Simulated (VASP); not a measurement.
# A VASP study of ZnSb (r2SCAN): structure first, properties next, part 4 of 6

What structure and properties does r2SCAN give ZnSb, and how near are they to the measured ones? Left out of this account: 1 further run (phonons: its modes failed a check). The start is a cell from a database of measured crystal structures.

VASP 6.6.1; r2SCAN; plane waves and PAW (Zn, Sb).

So far, gap on the k-mesh (eV): step 2 (full relaxation (r2SCAN)) 0.470; step 5 (density of states (r2SCAN)) 0.562.

## 6. Optical spectrum (r2SCAN)

LOPTICS sums transitions from filled to empty bands. NBANDS is raised for it.

The input, INCAR:

```
SYSTEM = ZnSb
PREC = Accurate
ENCUT = 400
EDIFF = 1E-06
NELM = 100
ISMEAR = 0
SIGMA = 0.05
LREAL = .FALSE.
ALGO = Normal
METAGGA = R2SCAN
LASPH = .TRUE.
NBANDS = 196
LORBIT = 11
LWAVE = .FALSE.
LCHARG = .FALSE.
KPAR = 8
LOPTICS = .TRUE.
NEDOS = 1500
CSHIFT = 0.1
```

The input, POSCAR:

```
ZnSb
1.0
    6.2166224712      0.0000000000      0.0000000000
    0.0000000000      7.7367011607      0.0000000000
    0.0000000000      0.0000000000      8.1178643578
Zn Sb
8 8
Direct
    0.4635922419      0.1047146190      0.8715094253
    0.0364077581      0.8952853810      0.3715094253
    0.9635922419      0.3952853810      0.1284905747
    0.5364077581      0.6047146190      0.6284905747
    0.5364077581      0.8952853810      0.1284905747
    0.9635922419      0.1047146190      0.6284905747
    0.0364077581      0.6047146190      0.8715094253
    0.4635922419      0.3952853810      0.3715094253
    0.1423131241      0.0838419336      0.1082418470
    0.3576868759      0.9161580664      0.6082418470
    0.6423131241      0.4161580664      0.8917581530
    0.8576868759      0.5838419336      0.3917581530
    0.8576868759      0.9161580664      0.8917581530
    0.6423131241      0.0838419336      0.3917581530
    0.3576868759      0.5838419336      0.1082418470
    0.1423131241      0.4161580664      0.6082418470
```

The input, KPOINTS:

```
Automatic mesh
0
Gamma
6 5 4
0 0 0
```

PAW data sets: Zn and Sb (PBE family, release 64).

The run is started by

```sh
$ mpirun -np 8 vasp_std
```

What it wrote:

```text
[banner, memory and clock lines left out]
running    8 mpi-ranks, on    1 nodes
 distrk:  each k-point on    1 cores,    8 groups
 distr:  one band on    1 cores,    1 groups

 POSCAR found type information on POSCAR ZnSb
 POSCAR found :  2 types and      16 ions
 [... a notice as in an earlier step ...]

 [... a notice as in an earlier step ...]

 LDA part: xc-table for (None), standard interpolation
 POSCAR, INCAR and KPOINTS ok, starting setup
 FFT: planning ... GRIDC
 FFT: planning ... GRID_SOFT
 FFT: planning ... GRID
 WAVECAR not read
 entering main loop
       N       E                     dE             d eps       ncg     rms          rms(c)
DAV:   1     0.630008025125E+03    0.63001E+03   -0.38687E+04 14120   0.645E+02
DAV:   2    -0.154075785936E+03   -0.78408E+03   -0.71174E+03 14112   0.182E+02
DAV:   3    -0.288536430801E+03   -0.13446E+03   -0.12660E+03 16152   0.746E+01
DAV:   4    -0.294986702375E+03   -0.64503E+01   -0.64024E+01 16200   0.170E+01
DAV:   5    -0.295057019898E+03   -0.70318E-01   -0.70303E-01 15984   0.179E+00    0.961E+00
DAV:   6    -0.277951213798E+03    0.17106E+02   -0.63456E+00 19440   0.145E+01    0.935E+00
DAV:   7    -0.277796268882E+03    0.15494E+00   -0.77633E-01 16824   0.361E+00    0.593E+00
DAV:   8    -0.277894538990E+03   -0.98270E-01   -0.38761E-01 16320   0.218E+00    0.128E+00
DAV:   9    -0.277880166678E+03    0.14372E-01   -0.84013E-02 18392   0.152E+00    0.360E-01
DAV:  10    -0.277881701485E+03   -0.15348E-02   -0.77416E-03 15696   0.230E-01    0.189E-01
DAV:  11    -0.277881249430E+03    0.45205E-03   -0.10978E-03 16968   0.201E-01    0.550E-02
DAV:  12    -0.277881260301E+03   -0.10871E-04   -0.15049E-04 15312   0.243E-02    0.220E-02
DAV:  13    -0.277881144571E+03    0.11573E-03   -0.31189E-05 15832   0.242E-02    0.170E-02
DAV:  14    -0.277881151995E+03   -0.74241E-05   -0.43226E-06 14512   0.506E-03    0.108E-02
DAV:  15    -0.277881154263E+03   -0.22680E-05   -0.78996E-07 14088   0.156E-03    0.206E-03
DAV:  16    -0.277881158275E+03   -0.40119E-05   -0.11804E-07  8288   0.117E-03    0.113E-03
DAV:  17    -0.277881160412E+03   -0.21373E-05   -0.25072E-08  8072   0.413E-04    0.137E-04
DAV:  18    -0.277881160320E+03    0.92643E-07   -0.34119E-09  8020   0.166E-04
   1 F= -.27788116E+03 E0= -.27788116E+03  d E =-.119196E-10
 optical routines
 imaginary and real dielectric function
 direction            1
 direction            2
 direction            3
```

Elapsed: 22 min, on 8 MPI ranks of Intel Xeon Platinum 8375C at 2.90GHz (Ice Lake), shared host; peak memory 19 GiB; 2.9 h of CPU time.

OUTCAR, selected parts (step 6):

```text
   k-points           NKPTS =     36   k-points in BZ     NKDIM =     36   number of bands    NBANDS=    196

   NELECT =     136.0000    total number of electrons

 E-fermi :   5.0386

 k-point     6 :       0.1667    0.2000    0.0000
  band No.  band energies     occupation
    ...
     64       3.3279      2.00000
     65       3.4907      2.00000
     66       3.6427      2.00000
     67       3.8061      2.00000
     68       4.2707      2.00000
     69       5.5699      0.00000
     70       5.8428      0.00000
     71       6.0354      0.00000
     72       6.9473      0.00000
     73       6.9757      0.00000
    ...

  Total        0.0902880     -0.1434304      0.0341376      0.0000000      0.0000000      0.0000000
  in kB        0.3705003     -0.5885721      0.1400850      0.0000000      0.0000000      0.0000000
  external PRESSURE =      -0.0259956 kB  Pullay stress =       0.0000000 kB

 POSITION                                       TOTAL-FORCE (eV/Angst)
 -----------------------------------------------------------------------------------
      2.88198      0.81015      7.07480         0.006656     -0.014114     -0.004622
      0.22633      6.92656      3.01586        -0.006656      0.014114     -0.004622
      5.99029      3.05820      1.04307         0.006656      0.014114      0.004622
      3.33464      4.67850      5.10200        -0.006656     -0.014114      0.004622
      3.33464      6.92656      1.04307        -0.006656      0.014114      0.004622
      5.99029      0.81015      5.10200         0.006656     -0.014114      0.004622
      0.22633      4.67850      7.07480        -0.006656     -0.014114     -0.004622
      2.88198      3.05820      3.01586         0.006656      0.014114     -0.004622
      0.88471      0.64866      0.87869         0.008581     -0.014271      0.003672
      2.22360      7.08804      4.93762        -0.008581      0.014271      0.003672
      3.99302      3.21969      7.23917         0.008581      0.014271     -0.003672
      5.33192      4.51701      3.18024        -0.008581     -0.014271     -0.003672
      5.33192      7.08804      7.23917        -0.008581      0.014271     -0.003672
      3.99302      0.64866      3.18024         0.008581     -0.014271     -0.003672
      2.22360      4.51701      0.87869        -0.008581     -0.014271      0.003672
      0.88471      3.21969      4.93762         0.008581      0.014271      0.003672
 -----------------------------------------------------------------------------------
    total drift:                               -0.000000      0.000000      0.000000

  FREE ENERGIE OF THE ION-ELECTRON SYSTEM (eV)
  ---------------------------------------------------
  free  energy   TOTEN  =      -277.8811603197 eV

  energy  without entropy=     -277.8811603197  energy(sigma->0) =     -277.88116032

 plasma frequency squared (from intraband transitions) (eV^2)
  --------------------------------------------------------------------------------------
       0.000       0.000       0.000
       0.000       0.000       0.000
       0.000       0.000       0.000

[... 15 parts as in an earlier step ...]

[... 1 further part left out ...]
```

With so small a gap the low-energy part of the spectrum hangs on the few k-points near the gap and is not converged. These are independent-particle spectra without excitons or local fields, and fine structure depends on the mesh and on CSHIFT.

Numbers from this step:

```
electronic steps : 18
bands            : 196
Fermi energy     : 5.039 eV
pressure         : -0.002600 GPa
```

The imaginary dielectric function has structure finer than the step of the table below, so its rows give means over 1 eV, whole bins alone (the curve runs from 0 to 25.0 eV). Peaks (eV: height): xx 2.1: 48.5; yy 2.8: 30.6; zz 0.7: 7.67, 2.4: 27.5, 2.9: 28.8.

Table of imaginary dielectric function by photon energy; means over each step:

```
photon energy (eV)     xx     yy     zz
                 1   2.53   5.48   6.21
                 2   34.7   19.7   20.5
                 3   28.5   24.8   24.0
                 4   12.8   14.7   15.5
                 5   6.92   8.70   8.63
                 6   3.91   5.32   5.05
                 7   2.26   3.19   3.13
                 8   1.46   1.93   1.80
                 9   1.17   1.42   1.38
                10  0.864   1.09   1.05
                11  0.679  0.804  0.723
                12  0.587  0.621  0.625
                13  0.500  0.502  0.503
                14  0.387  0.411  0.415
                15  0.336  0.334  0.349
                16  0.297  0.292  0.305
                17  0.257  0.249  0.256
                18  0.217  0.226  0.228
                19  0.203  0.198  0.204
                20  0.179  0.170  0.175
                21  0.169  0.163  0.165
                22  0.155  0.149  0.151
                23  0.135  0.131  0.132
                24  0.116  0.120  0.119
```

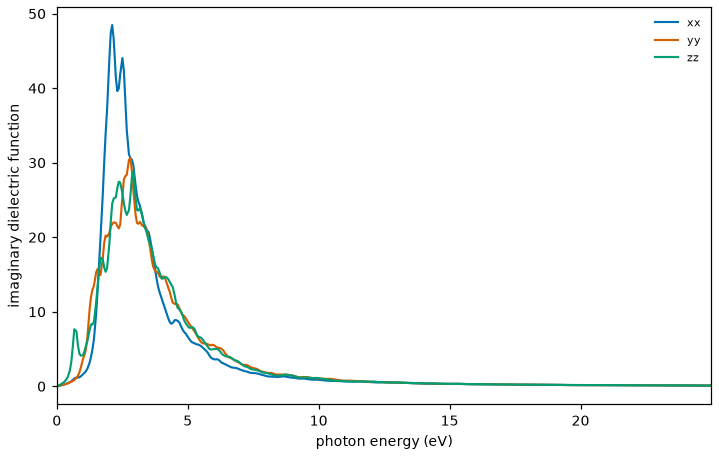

Imaginary dielectric function against photon energy.

Table of real dielectric function by photon energy:

```
photon energy (eV)       xx       yy       zz
               0.0     23.8     20.7     22.4
               2.5     4.70     17.3     9.98
               5.0    -6.92    -5.81    -5.97
               7.5    -2.95    -3.26    -3.27
              10.0    -1.26    -1.38    -1.43
              12.5   -0.474   -0.587   -0.551
              15.0  -0.0406  -0.0984  -0.0824
              17.5    0.195    0.179    0.174
              20.0    0.372    0.360    0.354
              22.5    0.469    0.469    0.469
```

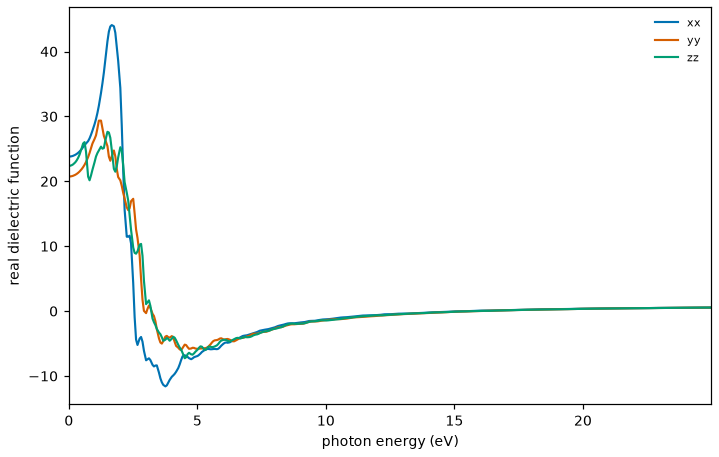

Real dielectric function, plotted against photon energy.

The mean of ε2 over directions passes 5 % of its top at 0.61 eV, against a least direct gap of 0.70 eV on this mesh; what lies under the gap is the tail of the broadening by CSHIFT. The indirect gap (0.34 eV in the band run) doesn't show, since phonons are left out.

## 7. Volume scan with r2SCAN

An equation of state needs energies on both sides of the minimum, all on one mesh and cutoff.

The input, INCAR:

```
SYSTEM = ZnSb
PREC = Accurate
ENCUT = 400
EDIFF = 1E-06
NELM = 100
ISMEAR = 0
SIGMA = 0.05
LREAL = .FALSE.
ALGO = Normal
METAGGA = R2SCAN
LASPH = .TRUE.
NBANDS = 84
LORBIT = 11
LWAVE = .FALSE.
LCHARG = .FALSE.
KPAR = 4
NCORE = 2
ISIF = 2
```

POSCAR, as its differences from that of step 6:

```diff
@@ -2,5 +2,5 @@
 1.0
-    6.2166224712      0.0000000000      0.0000000000
-    0.0000000000      7.7367011607      0.0000000000
-    0.0000000000      0.0000000000      8.1178643578
+    6.0897170159      0.0000000000      0.0000000000
+    0.0000000000      7.5787649843      0.0000000000
+    0.0000000000      0.0000000000      7.9521471573
 Zn Sb
```

The input, KPOINTS:

```
Automatic mesh
0
Gamma
4 3 3
0 0 0
```

The run is started by

```sh
$ mpirun -np 8 vasp_std
```

What it wrote:

```text
[... set-up lines as in an earlier step ...]
 entering main loop
       N       E                     dE             d eps       ncg     rms          rms(c)
DAV:   1     0.668005713656E+03    0.66801E+03   -0.50656E+04  2016   0.154E+03
DAV:   2    -0.187746251145E+03   -0.85575E+03   -0.83009E+03  2016   0.379E+02
DAV:   3    -0.290044775156E+03   -0.10230E+03   -0.99397E+02  2184   0.133E+02
DAV:   4    -0.294275897239E+03   -0.42311E+01   -0.41955E+01  2304   0.266E+01
DAV:   5    -0.294326744281E+03   -0.50847E-01   -0.50791E-01  2288   0.274E+00    0.107E+01
DAV:   6    -0.277545432932E+03    0.16781E+02   -0.11947E+01  2412   0.360E+01    0.994E+00
DAV:   7    -0.277416432263E+03    0.12900E+00   -0.14273E+00  2336   0.928E+00    0.626E+00
DAV:   8    -0.277514730166E+03   -0.98298E-01   -0.53872E-01  2280   0.522E+00    0.147E+00
DAV:   9    -0.277498743359E+03    0.15987E-01   -0.15382E-01  2284   0.415E+00    0.373E-01
DAV:  10    -0.277500049692E+03   -0.13063E-02   -0.11414E-02  2140   0.484E-01    0.227E-01
DAV:  11    -0.277499337226E+03    0.71247E-03   -0.37169E-03  2592   0.535E-01    0.420E-02
DAV:  12    -0.277499441496E+03   -0.10427E-03   -0.65229E-04  2296   0.190E-01    0.516E-02
DAV:  13    -0.277499304607E+03    0.13689E-03   -0.12258E-04  2332   0.113E-01    0.203E-02
DAV:  14    -0.277499276752E+03    0.27855E-04   -0.42265E-05  2328   0.455E-02    0.870E-03
DAV:  15    -0.277499289870E+03   -0.13118E-04   -0.93342E-06  2128   0.275E-02    0.544E-03
DAV:  16    -0.277499290944E+03   -0.10739E-05   -0.50410E-07  1140   0.325E-03    0.218E-03
DAV:  17    -0.277499288879E+03    0.20648E-05   -0.19243E-07  1128   0.281E-03    0.691E-04
DAV:  18    -0.277499290130E+03   -0.12512E-05   -0.10976E-07  1116   0.112E-03    0.399E-04
DAV:  19    -0.277499290364E+03   -0.23346E-06   -0.10457E-08  1116   0.823E-04
   1 F= -.27749929E+03 E0= -.27749929E+03  d E =-.654570E-13
```

The job ended after 3.2 min (8 MPI ranks; peak memory 2.5 GiB).

From OUTCAR (step 7):

```text
   ENCUT  =  400.0 eV  29.40 Ry    5.42 a.u.   9.93 12.36 12.97*2*pi/ulx,y,z

   NELECT =     136.0000    total number of electrons

 E-fermi :   5.7486

 k-point     1 :       0.0000    0.0000    0.0000
  band No.  band energies     occupation
    ...
     64       3.6360      2.00000
     65       3.8172      2.00000
     66       4.2842      2.00000
     67       4.5219      2.00000
     68       4.5708      2.00000
     69       6.2569      0.00000
     70       6.9673      0.00000
     71       7.0638      0.00000
     72       7.5296      0.00000
     73       7.8219      0.00000
    ...

  Total        9.3211402     10.0386142     10.0520902      0.0000000      0.0000000      0.0000000
  in kB       40.6911217     43.8232302     43.8820591      0.0000000      0.0000000      0.0000000
  external PRESSURE =      42.7988037 kB  Pullay stress =       0.0000000 kB

 POSITION                                       TOTAL-FORCE (eV/Angst)
 -----------------------------------------------------------------------------------
      2.82315      0.79361      6.93037        -0.047825     -0.008820      0.033287
      0.22171      6.78516      2.95430         0.047825      0.008820      0.033287
      5.86800      2.99578      1.02178        -0.047825      0.008820     -0.033287
      3.26657      4.58299      4.99785         0.047825     -0.008820     -0.033287
      3.26657      6.78516      1.02178         0.047825      0.008820     -0.033287
      5.86800      0.79361      4.99785        -0.047825     -0.008820     -0.033287
      0.22171      4.58299      6.93037         0.047825     -0.008820      0.033287
      2.82315      2.99578      2.95430        -0.047825      0.008820      0.033287
      0.86665      0.63542      0.86076         0.172438      0.136879      0.126519
      2.17821      6.94335      4.83683        -0.172438     -0.136879      0.126519
      3.91151      3.15396      7.09139         0.172438     -0.136879     -0.126519
      5.22307      4.42480      3.11532        -0.172438      0.136879     -0.126519
      5.22307      6.94335      7.09139        -0.172438     -0.136879     -0.126519
      3.91151      0.63542      3.11532         0.172438      0.136879     -0.126519
      2.17821      4.42480      0.86076        -0.172438      0.136879      0.126519
      0.86665      3.15396      4.83683         0.172438     -0.136879      0.126519
 -----------------------------------------------------------------------------------
    total drift:                                0.000000     -0.000000      0.000000

  FREE ENERGIE OF THE ION-ELECTRON SYSTEM (eV)
  ---------------------------------------------------
  free  energy   TOTEN  =      -277.4992903636 eV

  energy  without entropy=     -277.4992903636  energy(sigma->0) =     -277.49929036

[... 4 parts as in an earlier step ...]

[... 12 further parts left out ...]
```

The scan keeps the cell's shape and the fractional positions fixed.

This step gave:

```
electronic steps               : 19
bands                          : 84
irreducible k points           : 12
free energy (TOTEN)            : -277.4993 eV
Fermi energy                   : 5.749 eV
pressure                       : 4.280 GPa
conduction bottom at k         : 0, 0, 0.3333
gap on the k-mesh              : 0.5610 eV
least direct gap on the k-mesh : 0.8807 eV
```

Force by atom:

```
atom  x (eV/Å)  y (eV/Å)  z (eV/Å)   size
 Zn1    -0.048    -0.009     0.033  0.059
 Zn2     0.048     0.009     0.033  0.059
 Zn3    -0.048     0.009    -0.033  0.059
 Zn4     0.048    -0.009    -0.033  0.059
 Zn5     0.048     0.009    -0.033  0.059
 Zn6    -0.048    -0.009    -0.033  0.059
 Zn7     0.048    -0.009     0.033  0.059
 Zn8    -0.048     0.009     0.033  0.059
 Sb9     0.172     0.137     0.127  0.254
Sb10    -0.172    -0.137     0.127  0.254
Sb11     0.172    -0.137    -0.127  0.254
Sb12    -0.172     0.137    -0.127  0.254
Sb13    -0.172    -0.137    -0.127  0.254
Sb14     0.172     0.137    -0.127  0.254
Sb15    -0.172     0.137     0.127  0.254
Sb16     0.172    -0.137     0.127  0.254
```

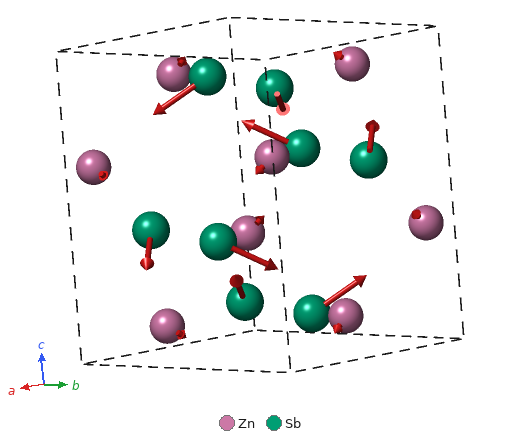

Force as arrows, the longest 0.254 eV/Å.

The pressure here is 4.28 GPa.

(Part 4 of 6 ends here.)

[Lines on the potential files, build, host, timing and source positions are cut from VASP's logs without a mark.]

[Logs are printed without paths, hosts, clocks, repeated set-up lines and the standing remarks that a program may print on its own settings, such as how far it seeks lower states.]

[Hosts, paths, dates, database ids (printed as entryN), source tags and the programs' standing remarks are cut or masked in the printed files.]

[A measured line is paired with the nearest computed mode of its activity, which favours agreement.]

[In band tables of VASP the shares of atoms and orbitals are scaled to a sum of 1 inside the atoms' spheres.]
